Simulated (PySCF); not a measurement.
# Excited-state calculation, with input and output: C$_{3}$H$_{12}$OSi$_{3}$

System: C$_{3}$H$_{12}$OSi$_{3}$.
Method: TDDFT mPW1PW91/6-31G*, vertical, gas phase, core orbitals frozen in the response (PySCF 2.14.0).

The run did not end well. The geometry comes from this level: GFN2-xTB.

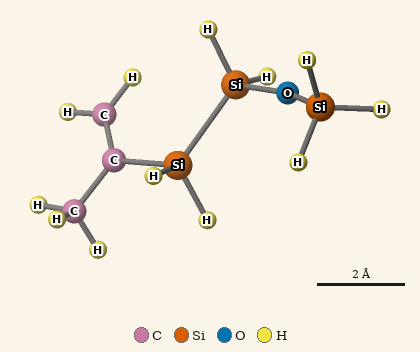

*The structure (ball-and-stick view, seen at a tilt).*

### The input
```
{"job": {"kind": "uv", "xc": "mPW1PW91", "basis": "6-31G*", "nstates": 12, "ntriplets": 0, "tda": false, "scf": {"max_cycle": 2}}, "charge": 0, "multiplicity": 1}
C     -2.411366     1.092870     0.721308
C     -2.052944    -0.061683     0.175927
C     -3.076515    -1.080746    -0.216308
Si    -0.244546    -0.516556    -0.155143
Si     1.166339     1.204348     0.430564
O      2.683670     0.690460     0.145432
Si     3.985241    -0.263535     0.134399
H     -1.687701     1.840203     1.006029
H     -3.445508     1.347092     0.907232
H     -2.884239    -2.019967     0.299376
H     -3.011365    -1.278315    -1.285026
H     -4.086441    -0.749853     0.019898
H      0.000966    -1.787275     0.561881
H     -0.169798    -0.906327    -1.579470
H      1.153698     1.598690     1.846601
H      1.093526     2.429308    -0.374500
H      4.908641     0.370344    -0.801372
H      4.511327    -0.309647     1.497285
H      3.557211    -1.590159    -0.311248
```

The first line tells a small driver script what to run in PySCF; the rest is the geometry in Å.

Run on 1 CPU thread, shared host.

Launch command:
```bash
OMP_NUM_THREADS=1 python <driver script> task.json out
```

### Output
```
final grid: 145080 points
cycle   1  E = -1065.0618969785  dE =  5.188e-01  |g| = 8.081e-01  |ddm| = 3.809e+00
cycle   2  E = -1064.8437131781  dE =  2.182e-01  |g| = 1.316e+00  |ddm| = 1.770e+00
SCF not converged, last energy = -1064.8437131781
```

### Outcome

- outcome: not converged
- total energy: −1064.843713 hartree
- HOMO: −4.51 eV
- LUMO: −0.12 eV
- dipole moment: 0.96 D
- wall time: 8.7 s
- peak memory: 0.64 GiB

### Diagnosis

Some settings of this run were drawn to be unusual or wrong. The run did not converge. At least one of its steps failed, so the values that rest on that step are not results.

Hardware: one thread of Intel Xeon at 2.5 GHz. The machine was shared with other jobs.
